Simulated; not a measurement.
## Run report: BH2O2F, molecular dynamics (part 1 of 5)

- system: BH2O2F
- method: RKS revPBE-D4/def2-SVP

It belongs to a series of runs on one base structure; here: dynamics from the start. Figures and captions count atoms from 1; the log counts them from 0 in places.

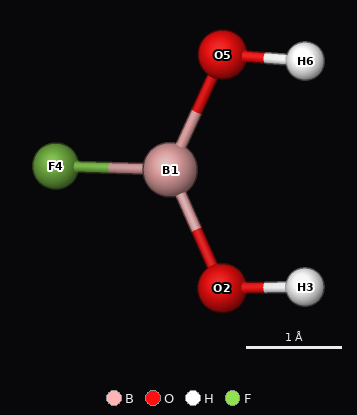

Fig. 1: The starting structure (ball-and-stick view, seen at a tilt; atoms are numbered from 1 in the order of the input).

## Input
```yaml
crystal:
  periodic: [false, false, false]
  atoms:
    - { symbol: B, position_ang: [-0.010749, -0.07942, -0.01037] }
    - { symbol: O, position_ang: [-0.015533, -0.066751, 1.365304] }
    - { symbol: H, position_ang: [-0.876758, -0.277663, 1.761393] }
    - { symbol: F, position_ang: [1.157613, 0.205964, -0.607423] }
    - { symbol: O, position_ang: [-1.073429, -0.351946, -0.840224] }
    - { symbol: H, position_ang: [-1.899444, -0.558284, -0.373081] }
basis:
  gaussian: { orbitals: def2-SVP }
hamiltonian:
  xc: revpbe
  dispersion: d4
md:
  timestep: 0.5
  n_steps: 166
  ensemble: nve
  temperature: 400.0
  initial_velocities: maxwell_boltzmann
  seed: 740908
```

Hardware: 2 threads of Intel Xeon (Granite Rapids), 12 GiB of memory available, shared host.

Run as:
```bash
dft run input.yaml --threads 2 --pin off --max-ram 3072MiB --backend cpu --events-out ev --progress --plain --runs-dir out
```

## Output
```
Engine: dft, x86_64-unknown-linux-gnu
Functional definition: revPBE
  parameter kappa = 1.245
  parameter beta = 0.06672455060314922
  exchange = pbe_x(kappa = kappa, mu = beta*pi^2/3)
  correlation = pbe_c(beta = beta)
704 factors; their error is unknown
mean field evaluation 1: about -7508.0554 eV, gradient 6.9e1 eV
mean field evaluation 2: about -7491.7797 eV, gradient 1.2e2 eV
mean field evaluation 4: about -7515.8890 eV, gradient 5.0e0 eV
mean field evaluation 8: about -7515.9293 eV, gradient 2.9e-2 eV
mean field evaluation 16: about -7515.9043 eV, gradient 8.9e-6 eV
mean field -7515.90430315 eV, -276.2043886778 hartree, gradient 8.9e-6 eV, S^2 0.000000; 0 other end points of the search recorded, 0 dependent functions left out
the calculation of the forces begins
reference -7515.90433596 eV, -276.2043898835 hartree; 16, 16 occupied and 50, 50 virtual orbitals, 704 factors
md step     0: t =     0.00 fs  T =   400.0 K  F+E_penalty+E_count = -7516.16383596 eV  E_kin = 0.206816 eV  conserved = -7515.95701996 eV  (24 SCF iters)
these checks for a lower state are left out or cut short: starts, cluster_reference, orbital_swaps, neighbouring_geometries, increment
704 factors; their error is unknown
mean field -7515.90150820 eV, -276.2042859652 hartree, gradient 6.6e-6 eV, S^2 0.000000; 0 other end points of the search recorded, 0 dependent functions left out
the calculation of the forces begins
reference -7515.90154100 eV, -276.2042871706 hartree; 16, 16 occupied and 50, 50 virtual orbitals, 704 factors
md step     1: t =     0.50 fs  T =   394.8 K  F+E_penalty+E_count = -7516.16112848 eV  E_kin = 0.204151 eV  conserved = -7515.95697777 eV  (28 SCF iters, 3 dispersion substeps)
[... from here on the SCF iterations and repeated set-up lines of each step are left out, up to the last step ...]
md step     2: t =     1.00 fs  T =   380.6 K  F+E_penalty+E_count = -7516.15364123 eV  E_kin = 0.196780 eV  conserved = -7515.95686172 eV  (28 SCF iters, 3 dispersion substeps)
md step     3: t =     1.50 fs  T =   360.6 K  F+E_penalty+E_count = -7516.14316946 eV  E_kin = 0.186442 eV  conserved = -7515.95672773 eV  (27 SCF iters, 3 dispersion substeps)
md step     4: t =     2.00 fs  T =   338.7 K  F+E_penalty+E_count = -7516.13177628 eV  E_kin = 0.175131 eV  conserved = -7515.95664544 eV  (27 SCF iters, 3 dispersion substeps)
md step     5: t =     2.50 fs  T =   317.4 K  F+E_penalty+E_count = -7516.12074669 eV  E_kin = 0.164096 eV  conserved = -7515.95665088 eV  (27 SCF iters, 3 dispersion substeps)
md step     6: t =     3.00 fs  T =   296.6 K  F+E_penalty+E_count = -7516.11005067 eV  E_kin = 0.153331 eV  conserved = -7515.95671955 eV  (27 SCF iters, 3 dispersion substeps)
md step     7: t =     3.50 fs  T =   274.5 K  F+E_penalty+E_count = -7516.09870369 eV  E_kin = 0.141917 eV  conserved = -7515.95678620 eV  (28 SCF iters, 3 dispersion substeps)
md step     8: t =     4.00 fs  T =   249.4 K  F+E_penalty+E_count = -7516.08574117 eV  E_kin = 0.128949 eV  conserved = -7515.95679204 eV  (28 SCF iters, 3 dispersion substeps)
md step     9: t =     4.50 fs  T =   221.2 K  F+E_penalty+E_count = -7516.07111029 eV  E_kin = 0.114390 eV  conserved = -7515.95671998 eV  (27 SCF iters, 3 dispersion substeps)
md step    10: t =     5.00 fs  T =   192.2 K  F+E_penalty+E_count = -7516.05594649 eV  E_kin = 0.099350 eV  conserved = -7515.95659647 eV  (28 SCF iters, 3 dispersion substeps)
md step    11: t =     5.50 fs  T =   165.8 K  F+E_penalty+E_count = -7516.04218307 eV  E_kin = 0.085713 eV  conserved = -7515.95647038 eV  (28 SCF iters, 3 dispersion substeps)
md step    12: t =     6.00 fs  T =   145.8 K  F+E_penalty+E_count = -7516.03179852 eV  E_kin = 0.075410 eV  conserved = -7515.95638869 eV  (28 SCF iters, 3 dispersion substeps)
md step    13: t =     6.50 fs  T =   134.8 K  F+E_penalty+E_count = -7516.02607640 eV  E_kin = 0.069696 eV  conserved = -7515.95638062 eV  (28 SCF iters, 3 dispersion substeps)
md step    14: t =     7.00 fs  T =   132.9 K  F+E_penalty+E_count = -7516.02514207 eV  E_kin = 0.068692 eV  conserved = -7515.95644988 eV  (28 SCF iters, 3 dispersion substeps)
md step    15: t =     7.50 fs  T =   138.0 K  F+E_penalty+E_count = -7516.02790417 eV  E_kin = 0.071330 eV  conserved = -7515.95657392 eV  (28 SCF iters, 3 dispersion substeps)
md step    16: t =     8.00 fs  T =   146.4 K  F+E_penalty+E_count = -7516.03241844 eV  E_kin = 0.075710 eV  conserved = -7515.95670872 eV  (28 SCF iters, 3 dispersion substeps)
md step    17: t =     8.50 fs  T =   154.3 K  F+E_penalty+E_count = -7516.03658943 eV  E_kin = 0.079788 eV  conserved = -7515.95680138 eV  (26 SCF iters, 3 dispersion substeps)
md step    18: t =     9.00 fs  T =   158.9 K  F+E_penalty+E_count = -7516.03899378 eV  E_kin = 0.082181 eV  conserved = -7515.95681290 eV  (28 SCF iters, 3 dispersion substeps)
md step    19: t =     9.50 fs  T =   160.0 K  F+E_penalty+E_count = -7516.03946610 eV  E_kin = 0.082722 eV  conserved = -7515.95674366 eV  (28 SCF iters, 3 dispersion substeps)
md step    20: t =    10.00 fs  T =   159.4 K  F+E_penalty+E_count = -7516.03906909 eV  E_kin = 0.082426 eV  conserved = -7515.95664261 eV  (28 SCF iters, 3 dispersion substeps)
md step    21: t =    10.50 fs  T =   160.0 K  F+E_penalty+E_count = -7516.03933277 eV  E_kin = 0.082750 eV  conserved = -7515.95658296 eV  (26 SCF iters, 3 dispersion substeps)
md step    22: t =    11.00 fs  T =   163.5 K  F+E_penalty+E_count = -7516.04114913 eV  E_kin = 0.084537 eV  conserved = -7515.95661167 eV  (28 SCF iters, 3 dispersion substeps)
md step    23: t =    11.50 fs  T =   168.9 K  F+E_penalty+E_count = -7516.04406762 eV  E_kin = 0.087353 eV  conserved = -7515.95671414 eV  (27 SCF iters, 3 dispersion substeps)
md step    24: t =    12.00 fs  T =   173.5 K  F+E_penalty+E_count = -7516.04651229 eV  E_kin = 0.089687 eV  conserved = -7515.95682574 eV  (28 SCF iters, 3 dispersion substeps)
md step    25: t =    12.50 fs  T =   173.8 K  F+E_penalty+E_count = -7516.04675138 eV  E_kin = 0.089872 eV  conserved = -7515.95687925 eV  (27 SCF iters, 3 dispersion substeps)
md step    26: t =    13.00 fs  T =   168.4 K  F+E_penalty+E_count = -7516.04392279 eV  E_kin = 0.087077 eV  conserved = -7515.95684603 eV  (27 SCF iters, 3 dispersion substeps)
md step    27: t =    13.50 fs  T =   158.1 K  F+E_penalty+E_count = -7516.03849680 eV  E_kin = 0.081754 eV  conserved = -7515.95674310 eV  (28 SCF iters, 3 dispersion substeps)
md step    28: t =    14.00 fs  T =   145.9 K  F+E_penalty+E_count = -7516.03203949 eV  E_kin = 0.075425 eV  conserved = -7515.95661469 eV  (27 SCF iters, 3 dispersion substeps)
md step    29: t =    14.50 fs  T =   135.4 K  F+E_penalty+E_count = -7516.02653945 eV  E_kin = 0.070032 eV  conserved = -7515.95650770 eV  (27 SCF iters, 3 dispersion substeps)
md step    30: t =    15.00 fs  T =   130.0 K  F+E_penalty+E_count = -7516.02366811 eV  E_kin = 0.067212 eV  conserved = -7515.95645579 eV  (27 SCF iters, 3 dispersion substeps)
md step    31: t =    15.50 fs  T =   131.1 K  F+E_penalty+E_count = -7516.02423948 eV  E_kin = 0.067768 eV  conserved = -7515.95647195 eV  (27 SCF iters, 3 dispersion substeps)
md step    32: t =    16.00 fs  T =   138.2 K  F+E_penalty+E_count = -7516.02799744 eV  E_kin = 0.071450 eV  conserved = -7515.95654717 eV  (27 SCF iters, 3 dispersion substeps)
md step    33: t =    16.50 fs  T =   149.1 K  F+E_penalty+E_count = -7516.03375921 eV  E_kin = 0.077107 eV  conserved = -7515.95665268 eV  (27 SCF iters, 3 dispersion substeps)
md step    34: t =    17.00 fs  T =   160.8 K  F+E_penalty+E_count = -7516.03987807 eV  E_kin = 0.083132 eV  conserved = -7515.95674642 eV  (27 SCF iters, 3 dispersion substeps)
md step    35: t =    17.50 fs  T =   170.4 K  F+E_penalty+E_count = -7516.04490900 eV  E_kin = 0.088122 eV  conserved = -7515.95678684 eV  (27 SCF iters, 3 dispersion substeps)
md step    36: t =    18.00 fs  T =   177.0 K  F+E_penalty+E_count = -7516.04824746 eV  E_kin = 0.091494 eV  conserved = -7515.95675364 eV  (27 SCF iters, 3 dispersion substeps)
md step    37: t =    18.50 fs  T =   181.3 K  F+E_penalty+E_count = -7516.05042028 eV  E_kin = 0.093754 eV  conserved = -7515.95666607 eV  (25 SCF iters, 3 dispersion substeps)
md step    38: t =    19.00 fs  T =   186.0 K  F+E_penalty+E_count = -7516.05277029 eV  E_kin = 0.096190 eV  conserved = -7515.95658024 eV  (27 SCF iters, 3 dispersion substeps)
md step    39: t =    19.50 fs  T =   193.5 K  F+E_penalty+E_count = -7516.05659269 eV  E_kin = 0.100035 eV  conserved = -7515.95655789 eV  (27 SCF iters, 3 dispersion substeps)
md step    40: t =    20.00 fs  T =   204.2 K  F+E_penalty+E_count = -7516.06220355 eV  E_kin = 0.105580 eV  conserved = -7515.95662336 eV  (28 SCF iters, 3 dispersion substeps)
md step    41: t =    20.50 fs  T =   216.3 K  F+E_penalty+E_count = -7516.06857472 eV  E_kin = 0.111830 eV  conserved = -7515.95674492 eV  (27 SCF iters, 3 dispersion substeps)
md step    42: t =    21.00 fs  T =   226.2 K  F+E_penalty+E_count = -7516.07380899 eV  E_kin = 0.116951 eV  conserved = -7515.95685758 eV  (28 SCF iters, 3 dispersion substeps)
md step    43: t =    21.50 fs  T =   230.6 K  F+E_penalty+E_count = -7516.07612272 eV  E_kin = 0.119216 eV  conserved = -7515.95690646 eV  (28 SCF iters, 3 dispersion substeps)
md step    44: t =    22.00 fs  T =   227.9 K  F+E_penalty+E_count = -7516.07469582 eV  E_kin = 0.117821 eV  conserved = -7515.95687511 eV  (28 SCF iters, 3 dispersion substeps)
md step    45: t =    22.50 fs  T =   218.9 K  F+E_penalty+E_count = -7516.06994957 eV  E_kin = 0.113165 eV  conserved = -7515.95678505 eV  (28 SCF iters, 3 dispersion substeps)
md step    46: t =    23.00 fs  T =   206.1 K  F+E_penalty+E_count = -7516.06323715 eV  E_kin = 0.106560 eV  conserved = -7515.95667686 eV  (29 SCF iters, 3 dispersion substeps)
md step    47: t =    23.50 fs  T =   192.7 K  F+E_penalty+E_count = -7516.05621796 eV  E_kin = 0.099627 eV  conserved = -7515.95659078 eV  (29 SCF iters, 3 dispersion substeps)
md step    48: t =    24.00 fs  T =   181.2 K  F+E_penalty+E_count = -7516.05022425 eV  E_kin = 0.093671 eV  conserved = -7515.95655332 eV  (29 SCF iters, 3 dispersion substeps)
md step    49: t =    24.50 fs  T =   172.6 K  F+E_penalty+E_count = -7516.04583346 eV  E_kin = 0.089261 eV  conserved = -7515.95657215 eV  (29 SCF iters, 3 dispersion substeps)
md step    50: t =    25.00 fs  T =   166.5 K  F+E_penalty+E_count = -7516.04274444 eV  E_kin = 0.086110 eV  conserved = -7515.95663488 eV  (28 SCF iters, 3 dispersion substeps)
md step    51: t =    25.50 fs  T =   161.1 K  F+E_penalty+E_count = -7516.03998031 eV  E_kin = 0.083269 eV  conserved = -7515.95671090 eV  (28 SCF iters, 3 dispersion substeps)
md step    52: t =    26.00 fs  T =   154.0 K  F+E_penalty+E_count = -7516.03637744 eV  E_kin = 0.079618 eV  conserved = -7515.95675927 eV  (29 SCF iters, 3 dispersion substeps)
md step    53: t =    26.50 fs  T =   144.1 K  F+E_penalty+E_count = -7516.03122655 eV  E_kin = 0.074482 eV  conserved = -7515.95674434 eV  (29 SCF iters, 3 dispersion substeps)
md step    54: t =    27.00 fs  T =   131.8 K  F+E_penalty+E_count = -7516.02481201 eV  E_kin = 0.068155 eV  conserved = -7515.95665715 eV  (29 SCF iters, 3 dispersion substeps)
md step    55: t =    27.50 fs  T =   119.9 K  F+E_penalty+E_count = -7516.01852331 eV  E_kin = 0.061993 eV  conserved = -7515.95653013 eV  (26 SCF iters, 3 dispersion substeps)
md step    56: t =    28.00 fs  T =   112.0 K  F+E_penalty+E_count = -7516.01433507 eV  E_kin = 0.057907 eV  conserved = -7515.95642772 eV  (29 SCF iters, 3 dispersion substeps)
md step    57: t =    28.50 fs  T =   111.0 K  F+E_penalty+E_count = -7516.01382231 eV  E_kin = 0.057414 eV  conserved = -7515.95640815 eV  (29 SCF iters, 3 dispersion substeps)
md step    58: t =    29.00 fs  T =   117.6 K  F+E_penalty+E_count = -7516.01728528 eV  E_kin = 0.060803 eV  conserved = -7515.95648234 eV  (29 SCF iters, 3 dispersion substeps)
md step    59: t =    29.50 fs  T =   129.6 K  F+E_penalty+E_count = -7516.02358810 eV  E_kin = 0.066983 eV  conserved = -7515.95660535 eV  (29 SCF iters, 3 dispersion substeps)
md step    60: t =    30.00 fs  T =   143.4 K  F+E_penalty+E_count = -7516.03083420 eV  E_kin = 0.074125 eV  conserved = -7515.95670894 eV  (29 SCF iters, 3 dispersion substeps)
md step    61: t =    30.50 fs  T =   156.0 K  F+E_penalty+E_count = -7516.03740257 eV  E_kin = 0.080657 eV  conserved = -7515.95674552 eV  (29 SCF iters, 3 dispersion substeps)
md step    62: t =    31.00 fs  T =   166.3 K  F+E_penalty+E_count = -7516.04268953 eV  E_kin = 0.085980 eV  conserved = -7515.95670999 eV  (29 SCF iters, 3 dispersion substeps)
md step    63: t =    31.50 fs  T =   175.2 K  F+E_penalty+E_count = -7516.04721170 eV  E_kin = 0.090579 eV  conserved = -7515.95663221 eV  (29 SCF iters, 3 dispersion substeps)
md step    64: t =    32.00 fs  T =   184.9 K  F+E_penalty+E_count = -7516.05216104 eV  E_kin = 0.095606 eV  conserved = -7515.95655550 eV  (29 SCF iters, 3 dispersion substeps)
md step    65: t =    32.50 fs  T =   197.7 K  F+E_penalty+E_count = -7516.05873151 eV  E_kin = 0.102214 eV  conserved = -7515.95651726 eV  (29 SCF iters, 3 dispersion substeps)
md step    66: t =    33.00 fs  T =   214.7 K  F+E_penalty+E_count = -7516.06752362 eV  E_kin = 0.110986 eV  conserved = -7515.95653800 eV  (29 SCF iters, 3 dispersion substeps)
md step    67: t =    33.50 fs  T =   235.2 K  F+E_penalty+E_count = -7516.07821360 eV  E_kin = 0.121596 eV  conserved = -7515.95661710 eV  (29 SCF iters, 3 dispersion substeps)
md step    68: t =    34.00 fs  T =   256.9 K  F+E_penalty+E_count = -7516.08956347 eV  E_kin = 0.132831 eV  conserved = -7515.95673275 eV  (29 SCF iters, 3 dispersion substeps)
md step    69: t =    34.50 fs  T =   276.4 K  F+E_penalty+E_count = -7516.09977279 eV  E_kin = 0.142926 eV  conserved = -7515.95684631 eV  (28 SCF iters, 3 dispersion substeps)
md step    70: t =    35.00 fs  T =   290.5 K  F+E_penalty+E_count = -7516.10709642 eV  E_kin = 0.150184 eV  conserved = -7515.95691292 eV  (27 SCF iters, 3 dispersion substeps)
md step    71: t =    35.50 fs  T =   297.2 K  F+E_penalty+E_count = -7516.11054329 eV  E_kin = 0.153643 eV  conserved = -7515.95690065 eV  (27 SCF iters, 3 dispersion substeps)
md step    72: t =    36.00 fs  T =   297.0 K  F+E_penalty+E_count = -7516.11034945 eV  E_kin = 0.153536 eV  conserved = -7515.95681347 eV  (27 SCF iters, 3 dispersion substeps)
md step    73: t =    36.50 fs  T =   292.4 K  F+E_penalty+E_count = -7516.10789574 eV  E_kin = 0.151197 eV  conserved = -7515.95669839 eV  (27 SCF iters, 3 dispersion substeps)
md step    74: t =    37.00 fs  T =   286.9 K  F+E_penalty+E_count = -7516.10497518 eV  E_kin = 0.148351 eV  conserved = -7515.95662394 eV  (26 SCF iters, 3 dispersion substeps)
md step    75: t =    37.50 fs  T =   282.6 K  F+E_penalty+E_count = -7516.10275520 eV  E_kin = 0.146120 eV  conserved = -7515.95663496 eV  (27 SCF iters, 3 dispersion substeps)
md step    76: t =    38.00 fs  T =   279.3 K  F+E_penalty+E_count = -7516.10110611 eV  E_kin = 0.144387 eV  conserved = -7515.95671924 eV  (27 SCF iters, 3 dispersion substeps)
md step    77: t =    38.50 fs  T =   274.6 K  F+E_penalty+E_count = -7516.09878220 eV  E_kin = 0.141966 eV  conserved = -7515.95681670 eV  (27 SCF iters, 3 dispersion substeps)
md step    78: t =    39.00 fs  T =   265.9 K  F+E_penalty+E_count = -7516.09432207 eV  E_kin = 0.137459 eV  conserved = -7515.95686267 eV  (26 SCF iters, 3 dispersion substeps)
md step    79: t =    39.50 fs  T =   251.8 K  F+E_penalty+E_count = -7516.08703390 eV  E_kin = 0.130207 eV  conserved = -7515.95682692 eV  (27 SCF iters, 3 dispersion substeps)
md step    80: t =    40.00 fs  T =   233.5 K  F+E_penalty+E_count = -7516.07747490 eV  E_kin = 0.120752 eV  conserved = -7515.95672331 eV  (27 SCF iters, 3 dispersion substeps)
md step    81: t =    40.50 fs  T =   214.0 K  F+E_penalty+E_count = -7516.06726034 eV  E_kin = 0.110667 eV  conserved = -7515.95659346 eV  (27 SCF iters, 3 dispersion substeps)
md step    82: t =    41.00 fs  T =   197.2 K  F+E_penalty+E_count = -7516.05842830 eV  E_kin = 0.101944 eV  conserved = -7515.95648389 eV  (27 SCF iters, 3 dispersion substeps)
md step    83: t =    41.50 fs  T =   186.2 K  F+E_penalty+E_count = -7516.05270768 eV  E_kin = 0.096278 eV  conserved = -7515.95642962 eV  (27 SCF iters, 3 dispersion substeps)
md step    84: t =    42.00 fs  T =   182.8 K  F+E_penalty+E_count = -7516.05095858 eV  E_kin = 0.094513 eV  conserved = -7515.95644586 eV  (27 SCF iters, 3 dispersion substeps)
md step    85: t =    42.50 fs  T =   186.5 K  F+E_penalty+E_count = -7516.05292772 eV  E_kin = 0.096402 eV  conserved = -7515.95652546 eV  (27 SCF iters, 3 dispersion substeps)
md step    86: t =    43.00 fs  T =   194.8 K  F+E_penalty+E_count = -7516.05736712 eV  E_kin = 0.100727 eV  conserved = -7515.95663984 eV  (27 SCF iters, 3 dispersion substeps)
md step    87: t =    43.50 fs  T =   204.5 K  F+E_penalty+E_count = -7516.06249541 eV  E_kin = 0.105750 eV  conserved = -7515.95674509 eV  (27 SCF iters, 3 dispersion substeps)
md step    88: t =    44.00 fs  T =   212.5 K  F+E_penalty+E_count = -7516.06669200 eV  E_kin = 0.109895 eV  conserved = -7515.95679672 eV  (26 SCF iters, 3 dispersion substeps)
md step    89: t =    44.50 fs  T =   217.4 K  F+E_penalty+E_count = -7516.06918126 eV  E_kin = 0.112409 eV  conserved = -7515.95677225 eV  (26 SCF iters, 3 dispersion substeps)
md step    90: t =    45.00 fs  T =   219.8 K  F+E_penalty+E_count = -7516.07035516 eV  E_kin = 0.113663 eV  conserved = -7515.95669166 eV  (26 SCF iters, 3 dispersion substeps)
md step    91: t =    45.50 fs  T =   222.1 K  F+E_penalty+E_count = -7516.07144605 eV  E_kin = 0.114831 eV  conserved = -7515.95661455 eV  (26 SCF iters, 3 dispersion substeps)
md step    92: t =    46.00 fs  T =   226.3 K  F+E_penalty+E_count = -7516.07361623 eV  E_kin = 0.117012 eV  conserved = -7515.95660438 eV  (26 SCF iters, 3 dispersion substeps)
md step    93: t =    46.50 fs  T =   232.7 K  F+E_penalty+E_count = -7516.07700628 eV  E_kin = 0.120325 eV  conserved = -7515.95668169 eV  (26 SCF iters, 3 dispersion substeps)
md step    94: t =    47.00 fs  T =   239.1 K  F+E_penalty+E_count = -7516.08043407 eV  E_kin = 0.123628 eV  conserved = -7515.95680595 eV  (25 SCF iters, 3 dispersion substeps)
md step    95: t =    47.50 fs  T =   241.9 K  F+E_penalty+E_count = -7516.08200156 eV  E_kin = 0.125097 eV  conserved = -7515.95690505 eV  (27 SCF iters, 3 dispersion substeps)
md step    96: t =    48.00 fs  T =   238.4 K  F+E_penalty+E_count = -7516.08018252 eV  E_kin = 0.123258 eV  conserved = -7515.95692417 eV  (28 SCF iters, 3 dispersion substeps)
md step    97: t =    48.50 fs  T =   227.9 K  F+E_penalty+E_count = -7516.07466723 eV  E_kin = 0.117813 eV  conserved = -7515.95685444 eV  (27 SCF iters, 3 dispersion substeps)
md step    98: t =    49.00 fs  T =   212.3 K  F+E_penalty+E_count = -7516.06652113 eV  E_kin = 0.109793 eV  conserved = -7515.95672804 eV  (27 SCF iters, 3 dispersion substeps)
```

Time and hardware: the revPBE-D4/def2-SVP dynamics run behind this (6 atoms in its input) took 58 s of wall time on 2 threads of Intel Xeon 6975P-C (Granite Rapids). The machine was shared with other jobs. The program was a development build.
